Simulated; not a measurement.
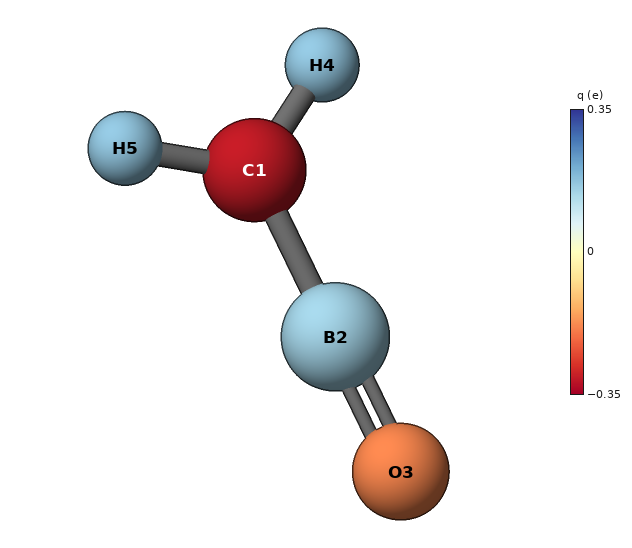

Atoms are coloured by their Mulliken charges. The species is neutral and a spin doublet. The geometry was computed by an optimisation with PBE0-D4/def2-TZVP. No frequency run is at hand to confirm it as a minimum. Method: UKS PBE0-D4/def2-TZVP.

> Which atom carries the highest charge (most positive or least negative)?

H4, H5 (0.17 e).

> And the lowest?

C1 (−0.31 e).

List the Mulliken charges.

```csv
atom,value (e)
C1,−0.31
B2,0.15
O3,−0.18
H4,0.17
H5,0.17
```

Mulliken values depend strongly on the basis set and can even reverse the polarity of a bond.

Cost: the PBE0-D4/def2-TZVP relaxation behind this (5 atoms in its input) took 12 s of wall time on 2 threads of Arm Neoverse V2. The host was shared, so the time is rough. The program was a development build.
